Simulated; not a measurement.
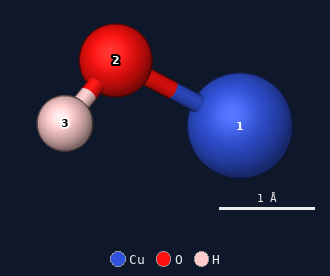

**Figure 1.** The structure as given in the input (ball-and-stick view, seen at a tilt; atoms are numbered from 1 in the order of the input). Sticks mark near contacts. Bond lengths as drawn: Cu–O 1.67 Å and H–O 0.97 Å.

Single-point calculation, with input and output: CuHO (charge +1)

System: CuHO, charge +1, multiplicity 2.
Method: MP2/6-31G*, UHF.

The geometry was optimised with MP2/6-31G*.

## Input file
```yaml
crystal:
  periodic: [false, false, false]
  atoms:
    - {symbol: Cu, position_ang: [-1.098576, 0.284924, -0.567402]}
    - {symbol: O, position_ang: [0.363474, 0.304626, 0.232712]}
    - {symbol: H, position_ang: [0.735103, -0.589549, 0.334689]}
basis:
  gaussian:
    orbitals: "6-31G*"
correlation:
  method: mp2
magnetization:
  spin_polarized: true
  initial_magnetization: 1
total_charge: 1
```

Hardware: 1 thread of AMD EPYC (Zen 5), 176 GiB of memory available, shared host.

Launch command:
```bash
dft run in.yaml --threads 1 --pin off --max-ram 3480MiB --events-out events.jsonl --progress --plain --runs-dir runs
```

## What the program printed
```
Functional definition: HF
  name "HF"
  exchange = exact_x
  correlation = 0
488 factors; integrals over basis functions are off by at most 1.4e-3 eV
mean field evaluation 1: about -46622.9306 eV, gradient 7.4e1 eV
mean field evaluation 2: about -46622.9491 eV, gradient 7.4e1 eV
mean field evaluation 4: about -46633.6903 eV, gradient 6.0e0 eV
mean field evaluation 8: about -46633.8438 eV, gradient 4.5e-1 eV
mean field evaluation 16: about -46633.8487 eV, gradient 2.6e-6 eV
mean field evaluation 32: about -46634.8128 eV, gradient 2.0e-2 eV
mean field evaluation 64: about -46633.6816 eV, gradient 1.9e-6 eV
mean field evaluation 96: about -46633.7121 eV, gradient 2.2e-6 eV
mean field evaluation 128: about -46634.8365 eV, gradient 8.2e-1 eV
mean field evaluation 160: about -46633.6632 eV, gradient 3.7e-1 eV
mean field evaluation 192: about -46633.6976 eV, gradient 8.4e-1 eV
mean field evaluation 224: about -46628.2578 eV, gradient 3.3e1 eV
mean field evaluation 256: about -46634.3274 eV, gradient 2.2e0 eV
mean field evaluation 288: about -46633.8482 eV, gradient 6.3e-2 eV
mean field -46635.11932389 eV, -1713.8090247338 hartree, gradient 2.0e-6 eV, S^2 0.757737; 23 other end points of the search recorded, 0 dependent functions left out
6 core orbitals not correlated: weight in the atoms' cores, before any rotation towards them, 1.000 or more for the frozen orbitals, at most 0.000 for the correlated occupied ones
reference -46635.11932389 eV, -1713.8090247338 hartree; 13, 12 occupied and 34, 35 virtual orbitals, 488 factors
second order -12.61399159 eV of doubles, -0.00000000 eV of singles
Total energy: -46647.73331548 eV, -1714.2725803747 hartree
```

## Key numbers

| quantity | value |
| --- | --- |
| outcome | converged |
| total energy | −1714.272580 hartree |
| SCF energy | −1713.809025 hartree |
| MP2 energy | −1714.272580 hartree |
| correlation energy | −0.463556 hartree |
| basis functions | 53 |
| ⟨S²⟩ | 0.758 |
| SCF solution under orbital rotations | stable |
| wall time | 2.7 s |
| peak memory | 0.12 GiB |
